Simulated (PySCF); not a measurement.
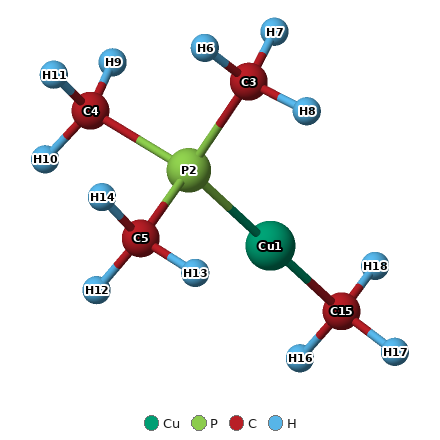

C₄H₁₂CuP (Cu(PMe3)Me), SMILES [CH3][Cu]<-[P](C)(C)C, singlet. Vertical core-electron binding energies by ΔSCF (SCAN, pcX-2 on the ionised atom (unc-x2c-TZVPall on a metal), pcseg-1 elsewhere, spin-free X2C; PySCF, at a PBE0-D3(BJ)/def2-SVP geometry (no frequency check)), gas phase, against the vacuum level. One atom of each kind was ionised; within a panel, areas follow the number of like atoms and 2j + 1 (2p levels are split by first-order spin-orbit coupling, an approximation), each panel is scaled alone, Gaussians of 0.4 eV full width. Only the regions named are shown.

**Predict the P 2p and C 1s photoelectron lines.**

```tsv
level	atoms	binding energy (eV)
P 2p1/2	P2	137.7
P 2p3/2	P2	136.8
C 1s	C3, C4, C5	290.9
C 1s	C15	287.9
```

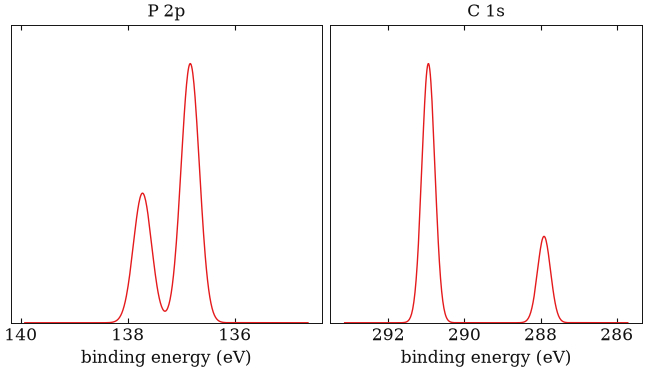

Note: metal 2p levels are good to about 1 eV.

Timing: the PySCF run behind this (18 atoms in its input) took 93 s of wall time on one thread of Intel Xeon Platinum 8259CL, with a peak memory of 0.94 GiB. The host was shared, so the time is rough.
